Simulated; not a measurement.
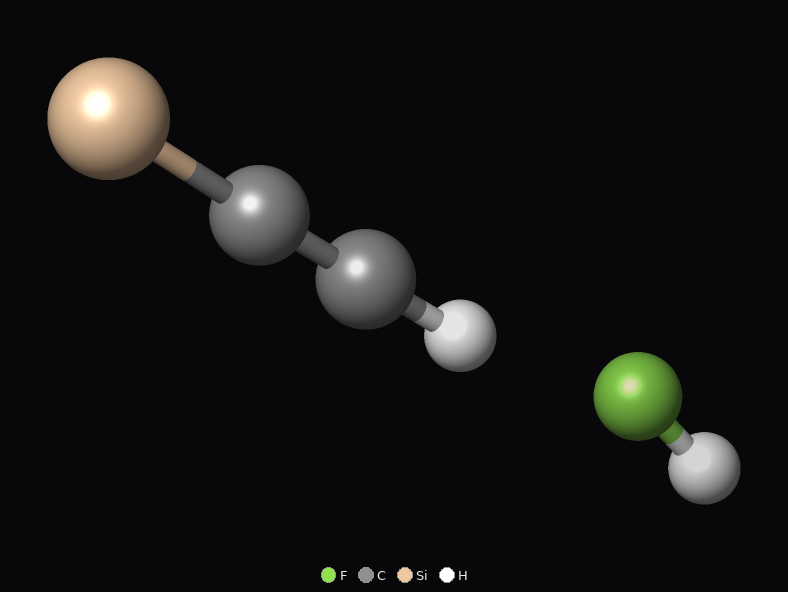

Charge +1, singlet. The geometry was computed by an optimisation with PBE0-D4/def2-TZVP. No frequency run is at hand to confirm it as a minimum. Level of theory: RKS PBE0-D4/def2-TZVPP.

Question: Give the HOMO energy (Kohn–Sham orbital) at this level.

Answer: −14.78 eV.

Question: Give the HOMO–LUMO gap at this level.

Answer: 5.64 eV.

Run time: the PBE0-D4/def2-TZVPP run behind this (6 atoms in its input) took 1.7 s on 2 threads of Arm Neoverse V1. The host was shared with other jobs. The program was a development build.
